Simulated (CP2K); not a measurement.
# Core excitations of methyloxirane at the O K edge

The O K edge of one free molecule of methyloxirane (C₃H₆O), computed by linear-response time-dependent DFT in CP2K (PBE with 45 % exact exchange, aug-cc-pVDZ basis) at a relaxed geometry; the core level is corrected by the GW2X method. Each line is drawn as a Gaussian of 0.4 eV full width. The dashed line marks the ionisation threshold.

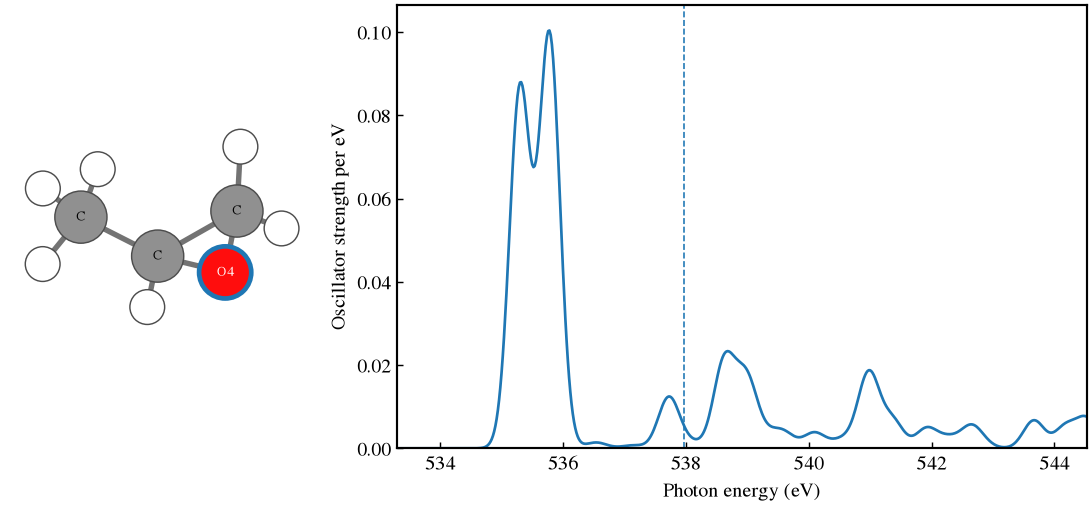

The first maximum lies at 535.3 eV, 2.7 eV below the threshold at 538.0 eV. Measured lines are widened by vibrations, which aren't included, and lines and thresholds may lie up to about 3 eV away. Above the threshold the continuum is cut into single lines by the finite basis, so their positions mean little.

Cost of the run (CP2K, core-level spectrum, PBEh(45%), all-electron, C3H6O, 10 atoms, basis aug-cc-pVDZ): 14 s of wall time on 2 threads of Arm Neoverse V1, shared host.
